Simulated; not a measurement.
## Band gap of BeS (honeycomb bilayer) from density functionals to GW

Aim: the gap of BeS (honeycomb bilayer) at several levels of theory on one structure, with the time that each takes.

Main program and level: unnamed code; density functionals, hybrids and G0W0, plane waves, PAW.

### 1. Starting point

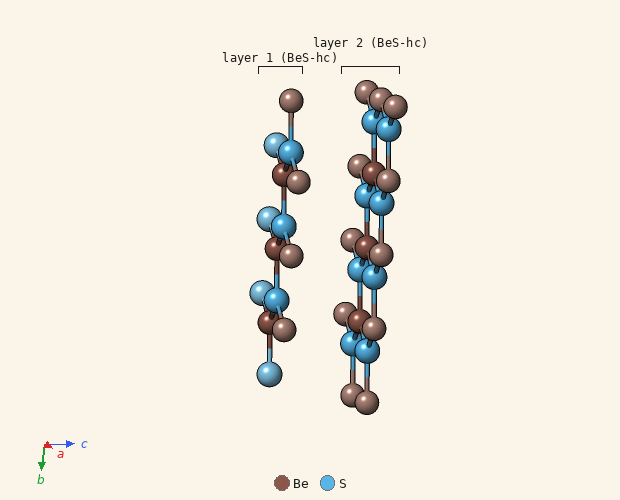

Start, viewed from the side, with the c axis across the page; beryllium brown, sulfur blue. 1×3×1 cells are drawn. Some periodic images of atoms are drawn too.

The cell holds 4 atoms: 2 Be and 2 S. Cell: a = 3.425 Å, b = 3.425 Å, c = 30.200 Å, α = 90.0°, β = 90.0°, γ = 120.0°. Regions: layer 1 (BeS-hc), 2 atoms (1 Be and 1 S); layer 2 (BeS-hc), 2 atoms (1 Be and 1 S). Vacuum lies along c.

The structure was relaxed with PBEsol-D3(BJ). The runs that relaxed it are not among those shown. The default PAW set here is soft_2. Its files were made with PBE. The Coulomb interaction is cut off across the vacuum.

### 2. PBEsol on the 6×6×1 mesh

Levels along a band path, at the cheap level, show where the edges lie and whether the meshes to come will hold them.

This step: DFT, PBEsol, plane waves, PAW.

Input file input.yaml:

```yaml
crystal:
  lattice:
    - [3.4246351979, 0.0, 0.0]
    - [-1.712317599, 2.9658210801, 0.0]
    - [0.0, 0.0, 30.2]
  atoms:
    - { symbol: Be, position: [0.3333333333, 0.6666666667, 0.4425510562] }
    - { symbol: S, position: [0.6666666667, 0.3333333333, 0.4420772014] }
    - { symbol: Be, position: [0.3333333333, 0.6666666667, 0.5574489438] }
    - { symbol: S, position: [0.0, 0.0, 0.5579227986] }
  periodic: [true, true, false]
kpoints:
  mp_grid: { grid: [6, 6, 1] }
  band_path:
    path:
      - [0, 0, 0]
      - [0.5, 0, 0]
      - [0.3333333333333, 0.3333333333333, 0]
      - [0, 0, 0]
    npoints: 10
hamiltonian:
  xc: pbesol
scf:
  occupations: { method: fermi_dirac, width: 0.02 }
  n_extra_bands: 5
output:
  eigenvalues: true
  write_density: true
  write_potential: true
  elf: true
  volumetric_format: npy
```

Launch:

```sh
$ dft run input.yaml --threads 4 --pin off --max-ram 17510MiB --backend cpu --events-out ev --progress --plain --runs-dir out
```

Numbers of over 12 decimals in the logs are rounded to 6 here.

Log:

```text
scf.n_extra_bands = 5 over 8 filled bands (N_el = 16.0): the run solves 13 bands
Engine: dft, aarch64-unknown-linux-gnu
Pseudopotentials: kind: paw
Pseudopotential: Be, paw, valence charge 2, recommended cutoff 420 eV (normal), Be.paw
Pseudopotential: S, paw, valence charge 6, recommended cutoff 420 eV (normal), S.paw
Functional definition: PBEsol
  exchange = pbesol_x
  correlation = pbesol_c
Crystal: 4 atoms, lattice volume = 306.737 Å³
Basis set: ecut = 420 eV, 6005 PW (Γ)
Bands: 13, of which v1, the nominal top of the filled ones, is band 8 counted from 1 (7 counted from 0)
Symmetry: 12 space group operations
Space group: P-3m1 (ITA 164), of the structure as read, at distance tolerance 6.7e-5 Å
k-points: 7 of 36
Non-local potential: Be, projectors of the file, l = 0: 2, l = 1: 2, l = 2: 1
Non-local potential: S, projectors of the file, l = 0: 2, l = 1: 2, l = 2: 2
PAW form: soft (Blöchl's): semilocal exchange-correlation on the pseudo side does not see the compensation charge
PAW frozen core: Be, regenerated for the run's functional, and the local potential with it (the file was generated under x = pbe(κ = 0.804, μ = 0.219515), c = pbe(β = 0.066725))
PAW frozen core: S, regenerated for the run's functional, and the local potential with it (the file was generated under x = pbe(κ = 0.804, μ = 0.219515), c = pbe(β = 0.066725))
PAW one-centre angular grid: Be, 110 points (default); XC on 64 Gauss nodes
PAW one-centre angular grid: S, 110 points (default); XC on 64 Gauss nodes
Initial density: superposition of atomic densities (neutral atoms: chi_scale 0, normalization atom), corrected by the library's trained network
Initial wavefunctions: pseudopotential atomic-orbital guess
Functional: x = pbesol(κ = 0.804, μ = 0.123457), c = pbesol(β = 0.046)
SCF iter   1: F=—  HF=-1953.759283 eV  |F-HF|=—  |Δ(HF+E_count)|=         —  Δρ=2.02e-3  dr2=3.48e-2  ethr=1.77e-3  ⟨swp⟩=15.3  Hψ=1047  notcnv=0
preconditioner: auto → none  [insulator: Δε(μ)=3.618 eV  Ē_g=10.676 eV  σ=0.020 eV  W_gap=1.00  n_scr=16 (ndim 8)  ℏωp=8.5 eV  f_vac=0.737  D(μ)=0.00/eV (n_scr^D=0)  ε∞_Penn≈1.6]
SCF iter   2: F=—  HF=-1953.750760 eV  |F-HF|=—  |Δ(HF+E_count)|=   8.52e-3  Δρ=8.17e-4  dr2=5.89e-3  ethr=2.18e-4  ⟨swp⟩=3.7  Hψ=267  notcnv=0  defer=7
SCF iter   3: F=—  HF=-1953.750080 eV  |F-HF|=—  |Δ(HF+E_count)|=   6.80e-4  Δρ=4.19e-4  dr2=1.96e-3  ethr=3.68e-5  ⟨swp⟩=3.0  Hψ=196  notcnv=0  defer=7
SCF iter   4: F=—  HF=-1953.749785 eV  |F-HF|=—  |Δ(HF+E_count)|=   2.95e-4  Δρ=1.71e-4  dr2=1.22e-4  ethr=1.23e-5  ⟨swp⟩=2.9  Hψ=166  notcnv=0  defer=7
SCF iter   5: F=—  HF=-1953.749888 eV  |F-HF|=—  |Δ(HF+E_count)|=   1.03e-4  Δρ=3.44e-5  dr2=3.32e-6  ethr=7.60e-7  ⟨swp⟩=3.0  Hψ=164  notcnv=0  defer=7
SCF iter   6: F=—  HF=-1953.749904 eV  |F-HF|=—  |Δ(HF+E_count)|=   1.53e-5  Δρ=6.27e-6  dr2=1.01e-7  ethr=2.08e-8  ⟨swp⟩=2.7  Hψ=179  notcnv=0  defer=7
SCF iter   7: F=-1953.749904 eV  HF=-1953.749904 eV  |F-HF|=1.20e-9  |Δ(HF+E_count)|=   2.40e-7  Δρ=7.04e-7  dr2=2.49e-9  ethr=6.25e-10  ⟨swp⟩=13.4  Hψ=578  notcnv=0
SCF 1 converged in 7 iterations: F = -1953.749904 eV  dr2 = 2.49e-9
[...]
NSCF: frozen V_eff on 31 k-points
WARN: The output density's exchange-correlation potential varies sharply where the density is thin. Do not read a vacuum level from v_tot or v_xc, or from such a field of the output density. On a cell that repeats whose density bears no net charge and no dipole along the vacuum's axis use v_es (v_loc + v_h of the components); under efield.dipole_correction with no amplitude use v_es + v_field, which holds any externa [...]
SCF converged after 7 iterations
Free energy (F): -1953.749904 eV
Harris-Foulkes:  -1953.749904 eV  (|F-HF|=1.20e-9)
Internal energy: -1953.749904 eV  (E = F + TS)
E sigma→0 (E₀):  -1953.749904 eV
Fermi energy:    -4.688340 eV
--- Per-component energies (eV) ---
  E_band       = -175.420511
  E_kinetic    = 254.587730
  E_local      = -12760.814572  (includes V_loc(G=0)·N_el)
  E_nonlocal   = 66.555484
  E_hartree    = 6246.184054
  E_xc         = -230.618635
  E_vxc        = -215.150766  (∫ρ·V_xc dr)
  E_paw        = -1283.182732  (= ΣΔE_a)
  E_vpaw       = -12.963992  (= ΣTr[D̂ρ^β])
  E_aug_tail   = 0.000002  (compensation charges beyond the density's cutoff)
  E_ewald      = 5753.395805
  E_core_change = 0.142961  (= ΣΔE_core)
  E_smearing   = -0.000000  (= −TS)
  E_closure    = 0.000000  (closes the sum)
  Σ components = -1953.749904   (vs F -1953.749904, Δ=0.00e0)
--- Band table (eV; the first three rows and the last of 7) ---
  k-point 0: bands = [... 4 lower, -7.0268, -7.0268, -7.0254, -7.0254, -1.5295 (-1.5295°), -0.6110 (-0.6131°), 0.0382, 0.0382, ... 1 higher]
  k-point 1: bands = [... 4 lower, -8.2237, -7.6402, -7.5336, -7.4437, -1.0291 (-1.0291°), -0.5436 (-0.5436°), -0.1572 (-0.1586°), -0.0097, ... 1 higher]
  k-point 2: bands = [... 4 lower, -8.2588, -8.1337, -7.9603, -6.9678, -1.6117, -1.1072, -0.7558, -0.2946, ... 1 higher]
  k-point 6: bands = [... 4 lower, -10.4028, -10.0892, -6.5369, -6.5369, -2.8555, -1.0664, 1.4772, 1.4772, ... 1 higher]
  ° read free of the cell's end (the report's vacuum.weakly_bound_levels)
```

It took 1.7 s on 4 threads of Arm Neoverse V1, shared host; peak memory 0.48 GiB; 6 s of CPU time.

Numbers from this step:

```yaml
filled_bands: 8
gap: 3.624 eV
valence_top_at: k = (0.300, 0.300, 0.000)
conduction_bottom_at: K
least_direct_gap: 3.668 eV
cell_height: 30.20 Å
thickness_between_outer_atoms: 3.499 Å
ionisation_potential_top_face: 6.480 eV
electron_affinity_top_face: 2.856 eV
```

The gap is indirect, with the least direct gap 0.04 eV higher.

### 3. PBEsol+SOC on the 6×6×1 mesh

Spin-orbit coupling can split or shift the edges; a non-collinear run measures by how much.

This step: DFT, PBEsol with spin-orbit coupling, plane waves, PAW.

input.yaml, the sections that differ from step 2:

```yaml
kpoints:
  mp_grid: { grid: [6, 6, 1] }
  band_path:
    path:
      - [0.0, 0.0, 0.0]
      - [0.5, 0.0, 0.0]
      - [0.3333333333, 0.3333333333, 0.0]
      - [0.3, 0.3, 0.0]
      - [0.35, 0.3, 0.0]
    npoints: 1
scf:
  occupations: { method: fixed }
  n_extra_bands: 10
magnetization:
  noncollinear: true
  spin_orbit: true
# crystal, hamiltonian, output: as in step 2
```

Log:

```text
[...]
non-collinear run that drives no moment, with spin-orbit: no starting moment large enough to seed its density (crystal.atoms[].spin), no starting occupations that ask for one, no magnetisation constraint and no magnetic field, so the semilocal B_xc is pinned to zero
Crystal: 4 atoms, lattice volume = 306.737 Å³
Basis set: ecut = 420 eV, 6005 PW (Γ)
Bands: 26, of which v1, the nominal top of the filled ones, is band 16 counted from 1 (15 counted from 0)
Symmetry: 12 space group operations + 12 with time reversal
[...]
k-points: 7 of 36
Projection manifold: j_resolved (fully-relativistic pseudo-atomic orbitals)
[...]
SCF iter   1: F=—  HF=-1954.397765 eV  |F-HF|=—  |Δ(HF+E_count)|=         —  Δρ=2.25e-2  dr2=1.91e0  dr2_m=0.00e0 (ungated)  ethr=3.10e-3  |M|=0.00e0 ∫|m|=0.00e0 μB  |m|>n=0.0e0 m-floor=0.0e0 τ_xc=0.0e0  β_m=0.30  ⟨swp⟩=10.4  Hψ=625  notcnv=0  defer=38
[...]
site 1: m = (+0.0000, +0.0000, +0.0000) μB, |m| = 0.0000 μB  (R = 0.82 Å)
  site 2: m = (+0.0000, +0.0000, +0.0000) μB, |m| = 0.0000 μB  (R = 0.82 Å)
  site 3: m = (+0.0000, +0.0000, +0.0000) μB, |m| = 0.0000 μB  (R = 0.82 Å)
Free energy (F): -1953.760997 eV
[...]
Internal energy: -1953.760997 eV  (E = F + TS)
E sigma→0 (E₀):  -1953.760997 eV
Fermi energy:    -6.536783 eV
[...]
--- Band table (eV; the first three rows and the last of 7) ---
  k-point 0: bands = [... 12 lower, -6.9984, -6.9984, -6.9972, -6.9972, -1.5295 (-1.5295°), -1.5295 (-1.5295°), -0.6108 (-0.6130°), -0.6108 (-0.6130°), ... 6 higher]
  k-point 1: bands = [... 12 lower, -7.5311, -7.5311, -7.4416, -7.4416, -1.0291 (-1.0292°), -1.0291 (-1.0292°), -0.5437 (-0.5437°), -0.5437 (-0.5437°), ... 6 higher]
  k-point 2: bands = [... 12 lower, -7.9585, -7.9585, -6.9674, -6.9674, -1.6118, -1.6118, -1.1074, -1.1074, ... 6 higher]
  k-point 6: bands = [... 12 lower, -6.5371, -6.5371, -6.5368, -6.5368, -2.8557, -2.8557, -1.0666, -1.0666, ... 6 higher]
  ° read free of the cell's end (the report's vacuum.weakly_bound_levels)
[key lines of the parts left out:]
SCF converged after 8 iterations
Magnetization: |M| = 0.0000 μB,  M = (+0.0000, +0.0000, +0.0000) μB
```

It took 9 s on 4 threads; peak memory 1 GiB; 33 s of CPU time.

This step gave:

```
gap                             : 3.624 eV
valence top at                  : k = (0.300, 0.300, 0.000)
conduction bottom at            : K
least direct gap                : 3.668 eV
cell height                     : 30.20 Å
thickness between outer atoms   : 3.499 Å
ionisation potential (top face) : 6.480 eV
electron affinity (top face)    : 2.856 eV
```

The gap is that of PBEsol.

### 4. HSE06 on the 6×6×1 mesh

The screened hybrid is the usual rung above semilocal functionals: a quarter of exact exchange, cut off beyond a few ångström.

This step: DFT, HSE06, plane waves, PAW.

Changes to input.yaml since step 3:

```diff
@@ -22,14 +22,7 @@
 hamiltonian:
-  xc: pbesol
+  xc: hse06
 scf:
   occupations: { method: fixed }
-  n_extra_bands: 10
-magnetization:
-  noncollinear: true
-  spin_orbit: true
+  n_extra_bands: 5
 output:
   eigenvalues: true
-  write_density: true
-  write_potential: true
-  elf: true
-  volumetric_format: npy
```

Log:

```text
[...]
davidson cushion auto → on  (no smearing: the cushion is to keep the highest requested band from converging to the state above it; pin scf.eigensolver.cushion to override)
Crystal: 4 atoms, lattice volume = 306.737 Å³
Basis set: ecut = 420 eV, 6005 PW (Γ)
Bands: 13, of which v1, the nominal top of the filled ones, is band 8 counted from 1 (7 counted from 0)
[... 1 set-up line as in the run before ...]
[...]
k-points: 7 of 36
[...]
k-point 0: bands = [... 4 lower, -7.7277, -7.7277, -7.7250, -7.7250, -1.1610, -0.4642, 0.2332, 0.5631, ... 1 higher]
  k-point 1: bands = [... 4 lower, -9.0056, -8.3784, -8.2635, -8.1687, -0.6169, -0.0944, 0.2151, 0.4329, ... 1 higher]
  k-point 2: bands = [... 4 lower, -9.0498, -8.9161, -8.6831, -7.6515, -1.0423, -0.5034, -0.1196, 0.2835, ... 1 higher]
  k-point 6: bands = [... 4 lower, -11.4060, -11.1070, -7.1991, -7.1991, -2.3150, -0.4321, 2.0516, 2.0516, ... 1 higher]
  the weakly bound empty levels are not read free of the cell's end (exact_exchange)
[key lines of the parts left out:]
Free energy (F): -1994.609332 eV
Fermi energy:    -7.199060 eV
```

Wall time 50 s (4 threads); peak memory 1.4 GiB; 3.2 min of CPU time.

This step gave:

| Property | Result |
| --- | --- |
| gap | 4.824 eV |
| valence top at | k = (0.300, 0.300, 0.000) |
| conduction bottom at | K |
| least direct gap | 4.866 eV |
| ionisation potential (top face) | 7.139 eV |
| electron affinity (top face) | 2.315 eV |

The gap stands +1.20 eV against PBEsol.

### 5. G0W0@PBEsol, 6×6×1 mesh, 452 empty bands, screening to 75 eV

Now the one-shot GW correction: screening in the RPA, then the self-energy of the levels asked for.

This step: G0W0 on PBEsol, plane waves, PAW.

Changes to input.yaml since step 4:

```diff
@@ -13,16 +13,12 @@
   mp_grid: { grid: [6, 6, 1] }
-  band_path:
-    path:
-      - [0.0, 0.0, 0.0]
-      - [0.5, 0.0, 0.0]
-      - [0.3333333333, 0.3333333333, 0.0]
-      - [0.3, 0.3, 0.0]
-      - [0.35, 0.3, 0.0]
-    npoints: 1
 hamiltonian:
-  xc: hse06
+  xc: pbesol
 scf:
   occupations: { method: fixed }
-  n_extra_bands: 5
-output:
-  eigenvalues: true
+  convergence: { dr2_threshold: 1.0e-10 }
+gw:
+  n_empty_bands: 452
+  ecut_chi: 75.0
+  qp_bands: [v2, c2]
+  qp_kpoints: band_edges
+  screening: { model: contour_deformation }
```

Log:

```text
[...]
Crystal: 4 atoms, lattice volume = 306.737 Å³
Basis set: ecut = 420 eV, 6005 PW (Γ)
Bands: 12, of which v1, the nominal top of the filled ones, is band 8 counted from 1 (7 counted from 0)
[... 1 set-up line as in the run before ...]
[...]
k-points: 7 of 36
[...]
1    10     -0.5435    -5.5789    -3.5184   -10.2843  0.8105     0.6651     0.6434  root
[...]
6     7     -6.5368   -17.3564     1.9572   -14.1964  0.7694    -7.7655    -7.7397  root
     6     8     -6.5368   -17.3564     1.9572   -14.1964  0.7694    -7.7655    -7.7397  root
     6     9     -2.8555    -4.2114    -3.4389    -8.5723  0.8057    -1.9217    -1.9335  root
     6    10     -1.0663    -4.0789    -3.8917    -9.0150  0.7903    -0.0004    -0.0220  root
[key lines of the parts left out:]
SCF converged after 9 iterations
Free energy (F): -1953.749904 eV
Fermi energy:    -6.536840 eV
```

It took 94 s on 4 threads; peak memory 2.5 GiB.

This step gave:

| Property | Result |
| --- | --- |
| bands summed | 460 |
| plane waves in the screening matrix | 481 |
| G0W0 gap on the mesh | 5.806 eV |
| k of the valence top | 0.3333, 0.3333, 0 |
| k of the conduction bottom | 0.3333, 0.3333, 0 |
| starting gap on the mesh | 3.681 eV |
| least direct G0W0 gap on the computed points | 5.806 eV |

The gap on the mesh goes from 3.68 eV to 5.81 eV, a correction of +2.12 eV. Between the two edge states, bare exchange in place of the xc potential would open the gap by 7.52 eV, and correlation takes back 5.40 eV. The start differs from the 3.62 eV found before because this mesh misses an edge.

### 6. Gap and cost by level

Times are wall times on 4 threads of Arm Neoverse V1, shared host, good to a factor of about two. G0W0 rows are gaps on the mesh, lowered by the amount that the mesh misses the start's edges, a rough step that assumes the same correction there, and left as they are where G0W0 moved an edge. Each GW time includes its own self-consistent start, and the row with a band path holds that path's cost.

```csv
level,mesh,"empty bands, cutoff",gap (eV),least direct gap (eV),time
PBEsol,6×6×1,-,3.62,3.67,1.7 s
PBEsol+SOC,6×6×1,-,3.62,3.67,9 s
HSE06,6×6×1,-,4.82,4.87,50 s
G0W0@PBEsol,6×6×1,"452, 75 eV",5.75,-,94 s
```

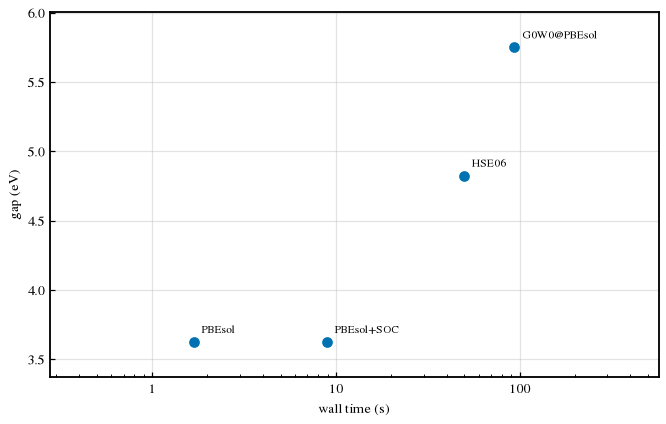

Gap against wall time for each level.

### 7. Results

```yaml
pbesol: 3.62 eV
pbesol_soc: 3.62 eV
hse06: 4.82 eV
g0w0_pbesol: 5.75 eV (460 bands)
how_g0w0_is_read: gap on the mesh, lowered by the amount that the mesh misses the start's edges, a rough step that assumes the same correction there
known_limits: not at the basis limit; coarse mesh for a sheet
```

**Reading.** No functional comes within 0.25 eV of G0W0@PBEsol. Of the functionals, HSE06 lies nearest G0W0@PBEsol (−0.93 eV). Spin-orbit coupling changes the PBEsol gap by −0.0002 eV; only rows marked SOC hold it. Bands and cutoff are finite, so the gap is not at the basis limit. The miss can reach some tenths of an eV and take either sign; the mesh is an error of its own. The mesh in the plane is coarse for a sheet; gap and any exciton binding can still move on denser ones.

[Paths, hosts, dates, memory and timing lines, banners, echoed tables and standing remarks are left out of the program output.]

[Logs are printed without paths, hosts, clocks, repeated set-up lines and the standing remarks that a program may print on its own settings, such as how far it seeks lower states.]

[Runs of the session that timed out or met a known fault of the program may be left out.]

[Cells called generated may have been cut or substituted from an entry of the Crystallography Open Database or the Materials Project.]

[Hosts, paths, dates, database ids (printed as entryN), source tags and the programs' standing remarks are cut or masked in the printed files.]
